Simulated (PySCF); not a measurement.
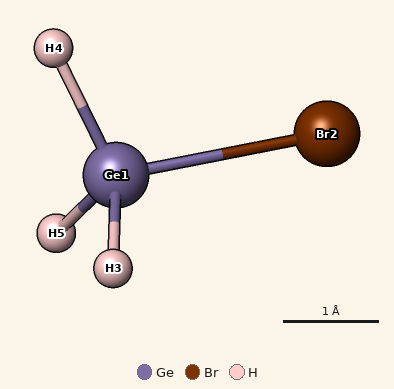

Fig. 1: The structure as given in the input (ball-and-stick view, seen at a tilt; atoms are numbered from 1 in the order of the input). Sticks mark near contacts. Bond lengths as drawn: Br–Ge 2.31 Å and Ge–H 1.53 Å.

## Two runs on GeH3Br

System: GeH3Br.
Method of the first run: TDDFT PBE/def2-SVPD, vertical, gas phase, core orbitals frozen in the response (PySCF 2.14.0).

The geometry comes from this level: PBE0-D3(BJ)/def2-SVP. Text and figures count atoms from 1; the logs count them from 0 in places.

Input, the first run:
```
{"job": {"kind": "uv", "xc": "PBE", "basis": "def2-SVPD", "ip": true}, "charge": 0, "multiplicity": 1}
Ge     0.124360     0.170165    -0.052874
Br     2.432269     0.225429     0.080510
H     -0.392962    -0.486680     1.233426
H     -0.360132     1.620734    -0.176425
H     -0.245309    -0.654874    -1.292603
```

The first line tells a small driver script what to run in PySCF; the rest is the geometry in Å.

Command:
```bash
OMP_NUM_THREADS=1 python <driver script> task.json out
```

Hardware: 1 CPU thread, shared host.

Output (the first run):
```
coarse grid: 22168 points
cycle   1  E = -4651.6760519013  dE = -1.654e+00  |g| = 5.480e-01  |ddm| = 2.349e+00
cycle   2  E = -4651.6379919404  dE =  3.806e-02  |g| = 7.289e-01  |ddm| = 9.810e-01
cycle   3  E = -4651.7070753428  dE = -6.908e-02  |g| = 9.932e-02  |ddm| = 7.114e-01
cycle   4  E = -4651.7092207751  dE = -2.145e-03  |g| = 1.670e-02  |ddm| = 1.289e-01
cycle   5  E = -4651.7093084619  dE = -8.769e-05  |g| = 3.571e-03  |ddm| = 3.126e-02
cycle   6  E = -4651.7093131069  dE = -4.645e-06  |g| = 8.855e-04  |ddm| = 8.469e-03
final grid: 42232 points
cycle   7  E = -4651.7092763533  dE =  1.051e-07  |g| = 1.159e-03  |ddm| = 3.562e-03
cycle   8  E = -4651.7092761393  dE =  2.140e-07  |g| = 1.561e-03  |ddm| = 4.185e-03
cycle   9  E = -4651.7092767283  dE = -5.890e-07  |g| = 1.074e-04  |ddm| = 2.268e-03
cycle  10  E = -4651.7092767313  dE = -2.943e-09  |g| = 2.256e-05  |ddm| = 1.394e-04
cycle  11  E = -4651.7092767315  dE = -2.201e-10  |g| = 3.341e-06  |ddm| = 3.270e-05
converged SCF energy = -4651.7092767315

Static polarisability (au): isotropic 56.316, principal 50.079 50.091 68.779

Singlet excitations
state   eV       nm        f      main configurations
  1   5.4876    225.9   0.01387   H->L 0.99
  2   5.4889    225.9   0.01391   H-1->L 0.99
  3   6.3932    193.9   0.00164   H->L+1 0.99
  4   6.3941    193.9   0.00165   H-1->L+1 0.99
  5   7.2141    171.9   0.00000   H-1->L+2 0.45, H->L+3 0.43
  6   7.3039    169.8   0.00029   H->L+2 0.57, H-1->L+3 0.35
  7   7.3043    169.7   0.00031   H->L+3 0.48, H-1->L+2 0.44
  8   7.3169    169.4   0.00019   H-1->L+3 0.48, H->L+2 0.25, H-2->L 0.16
  9   7.6627    161.8   0.00627   H-3->L 0.96
 10   7.6656    161.7   0.00636   H-4->L 0.96

Triplet excitations (Tamm-Dancoff, eV): 5.0788 5.0796 6.2530 6.2542
Vertical ionisation energy (delta-SCF) = 10.4184 eV
Vertical electron affinity (delta-SCF) = -0.5195 eV
```

The second run used a changed input.

The two runs side by side:

```csv
quantity,the first run,the second run
outcome,converged,converged
total energy (hartree),−4651.709277,−4652.389931
HOMO (eV),−7.02,−9.39
LUMO (eV),−1.73,−0.11
dipole moment (D),1.81,2.02
lowest excitation (eV),5.49,6.33
SCF iterations,11,9
strongest computed line (eV),5.49,8.43
basis functions,103,103
wall time (shared host),34 s,13 s
```

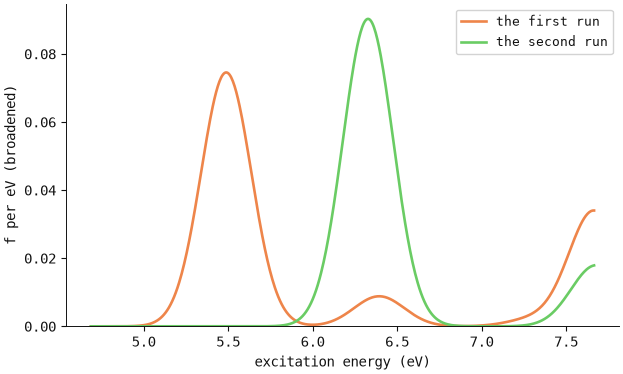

Fig. 2: Absorption of the two runs from their computed states, each broadened by a Gaussian of 0.35 eV full width; the range ends where the shorter list of states ends.

What was changed in the input?

The change (lines with − go, lines with + come):
```diff
-"xc": "PBE"
+"xc": "BHandHLYP"
```

The total energies belong to different methods, so their difference says nothing on which is more stable or more accurate. The HOMO goes from −7.02 to −9.39 eV. The LUMO goes from −1.73 to −0.11 eV. The dipole moment goes from 1.81 to 2.02 D. The lowest excitation goes from 5.49 to 6.33 eV. The strongest computed line goes from 5.49 to 8.43 eV (the strongest in each run, whichever transition that is). The functional changes from PBE to BHandHLYP. Exact exchange removes part of the self-interaction error of semilocal functionals, which pushes filled and empty levels apart. The SCF takes 9 iterations against 11.

Output (the second run):
```
coarse grid: 22168 points
cycle   1  E = -4652.3650830339  dE = -1.742e+00  |g| = 3.472e-01  |ddm| = 2.214e+00
cycle   2  E = -4652.3712166876  dE = -6.134e-03  |g| = 3.415e-01  |ddm| = 6.692e-01
cycle   3  E = -4652.3898821261  dE = -1.867e-02  |g| = 2.214e-02  |ddm| = 3.318e-01
cycle   4  E = -4652.3899449850  dE = -6.286e-05  |g| = 5.483e-03  |ddm| = 3.747e-02
cycle   5  E = -4652.3899519139  dE = -6.929e-06  |g| = 9.351e-04  |ddm| = 1.387e-02
final grid: 42232 points
cycle   6  E = -4652.3899304760  dE = -1.879e-07  |g| = 7.624e-04  |ddm| = 2.481e-03
cycle   7  E = -4652.3899305170  dE = -4.098e-08  |g| = 6.642e-04  |ddm| = 1.598e-03
cycle   8  E = -4652.3899305746  dE = -5.766e-08  |g| = 3.839e-05  |ddm| = 6.712e-04
cycle   9  E = -4652.3899305751  dE = -4.875e-10  |g| = 1.406e-05  |ddm| = 6.166e-05
converged SCF energy = -4652.3899305751

Static polarisability (au): isotropic 53.115, principal 47.360 47.372 64.613

Singlet excitations
state   eV       nm        f      main configurations
  1   6.3272    196.0   0.01680   H->L 0.92
  2   6.3283    195.9   0.01684   H-1->L 0.92
  3   7.6774    161.5   0.00333   H->L+1 0.94
  4   7.6785    161.5   0.00336   H-1->L+1 0.94
  5   8.4031    147.5   0.00000   H-1->L+2 0.45, H->L+3 0.44
  6   8.4341    147.0   0.09381   H-2->L 0.43, H->L+2 0.25, H-1->L+3 0.24
  7   8.5646    144.8   0.00389   H-1->L+3 0.27, H->L+2 0.27, H->L+3 0.18
  8   8.5650    144.8   0.00397   H->L+3 0.28, H-1->L+2 0.27, H-1->L+3 0.18
  9   8.6818    142.8   0.00006   H-3->L 0.73, H->L+4 0.14
 10   8.6837    142.8   0.00006   H-4->L 0.73, H-1->L+4 0.14

Triplet excitations (Tamm-Dancoff, eV): 5.8531 5.8538 7.2278 7.3975
Vertical ionisation energy (delta-SCF) = 10.6769 eV
```

For both runs: Spin–orbit coupling is left out, which matters for the heavy atoms.

Hardware used for the timed runs behind this: one thread of Intel Xeon Platinum 8259CL. The machines were shared with other jobs.
